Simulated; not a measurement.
```sh
dft run in.yaml --threads 2 --pin off --events-out ev --progress --plain --max-ram 4352MiB
```

```yaml
crystal:
  periodic: [false, false, false]
  atoms:
    - {symbol: F, position_ang: [-0.326609, 2.017833, -0.107972]}
    - {symbol: Al, position_ang: [0.381145, -2.355454, 0.126721]}
    - {symbol: C, position_ang: [0.069751, -0.430417, 0.022562]}
    - {symbol: C, position_ang: [-0.124276, 0.768039, -0.041321]}
basis:
  gaussian: {orbitals: def2-TZVPP}
correlation: {method: ccsd_t}
```

Work out the structure from the coordinates.

Formula C2AlF. This geometry has C∞v symmetry. All atoms lie on one line. Coordination: 2 C linear.

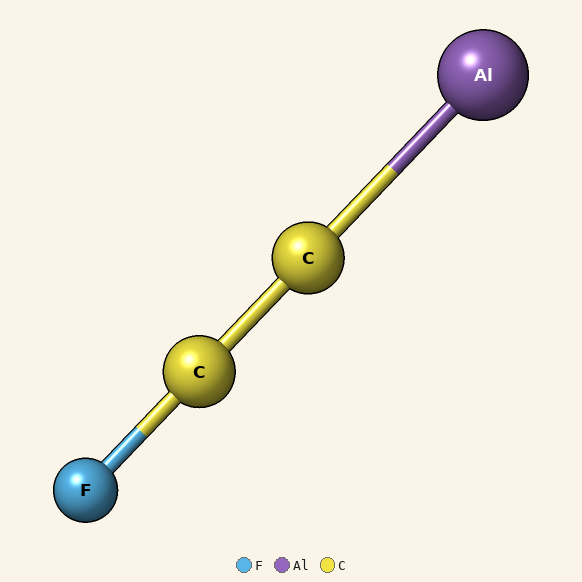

The CCSD(T)/def2-TZVPP run behind this (4 atoms in its input) took 8 s (wall time) on 2 threads of Intel Xeon Platinum 8259CL. The host was shared, and the program was a development build.
